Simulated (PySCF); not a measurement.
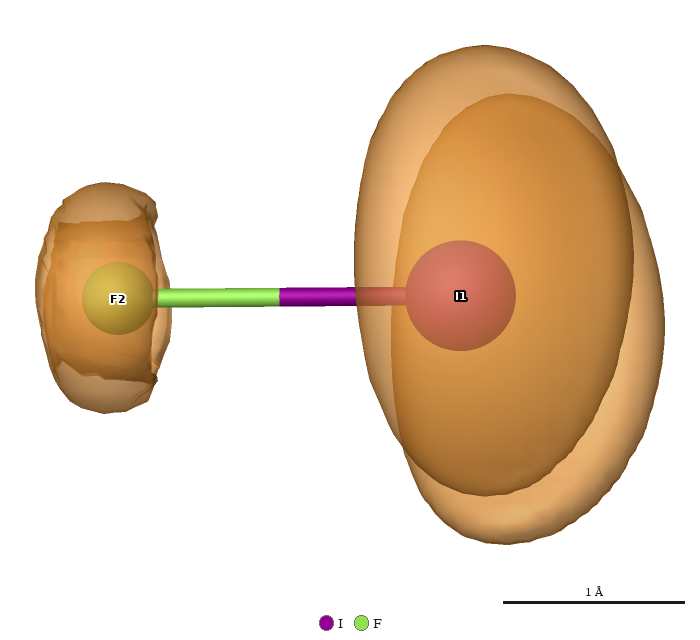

The picture shows: IF (charge +1, doublet). Isosurface of the ELF at 0.85 (orange), seen from one side. Only the valence region is drawn (cores and ρ < 0.01 e/Å³ removed).

Core potentials replace the inner electrons of I.

The calculation used PBE0/cc-pVDZ(-PP), non-relativistic Hamiltonian with scalar-relativistic core potentials where named, at a bond length of 1.896 Å in PySCF.

```yaml
atoms:
  - { symbol: I, position_ang: [0.0000, 0.0000, -0.2469] }
  - { symbol: F, position_ang: [0.0000, 0.0000, 1.6491] }
```

Describe the localisation domains.

The surface consists of two lobes on I, pointing away from the bonds (non-bonding electrons, which may merge into one lobe) and one region wrapped around F (its lone pairs, merged into a ring or cap).

Values along some short contacts:
I–F (1.90 Å): the ELF peaks at about 0.75 in the valence shell of F, 0.6 Å from its nucleus, and drops to about 0.15 between the two atoms.
